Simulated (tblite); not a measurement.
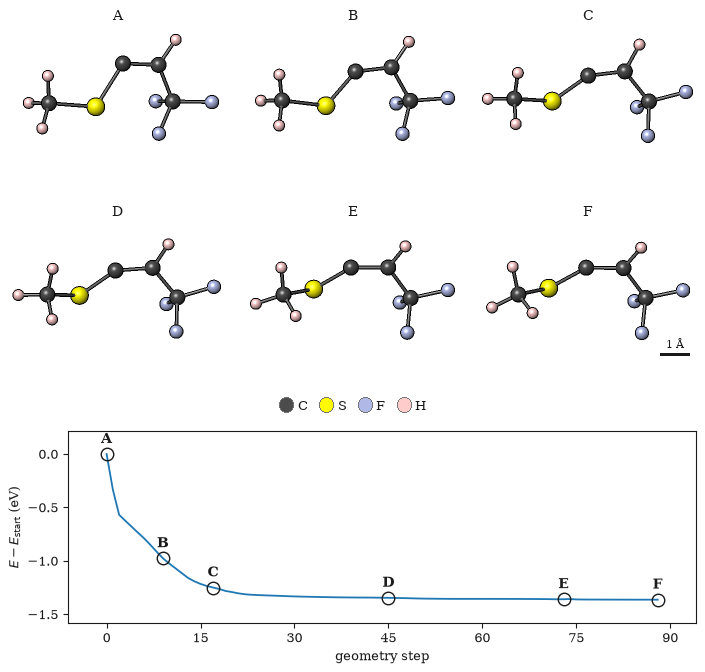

Frames of a relaxation of C4H4F3S (multiplicity 2), marked on the history of the run. A ball-and-stick model, seen at a tilt.

Theory: GFN2-xTB geometry optimisation, gas phase in tblite. 

**Describe the path.**

The atom that moves furthest after the best rigid fit is the S atom (1.11 Å). Largest moves by element: S 1.11 Å, H 0.82 Å, F 0.49 Å, C 0.45 Å. Among the contacts that change: F–S 2.416 → 3.651 Å, C–S 1.805 → 1.664 Å, C–F 1.406 → 1.343 Å, C–S 1.778 → 1.832 Å. Among the angles between lasting bonds that change: S–C–C 115.1° → 138.9°, C–S–C 112.7° → 99.2°, C–C–F 103.0° → 112.8°. Among other motions, groups turn about C–S by about 70°, C–S by about 35°, C–C by about 25°. Over 88 geometry steps the energy falls by 1.362 eV. Cost: 0.83 s on 1 thread of Intel(R) Xeon(R) Platinum 8259CL CPU @ 2.50GHz, on a shared host. From step 0 to 9: the S atom moves most (0.34 Å), energy −0.975 eV. From step 9 to 17: the S atom moves most (0.42 Å), energy −0.273 eV. From step 17 to 45: S and C and H atoms move most (0.23 Å), energy −0.096 eV. From step 45 to 73: H atoms move most (0.34 Å), energy −0.013 eV. From step 73 to 88: an H atom moves most (0.15 Å), energy −0.004 eV.
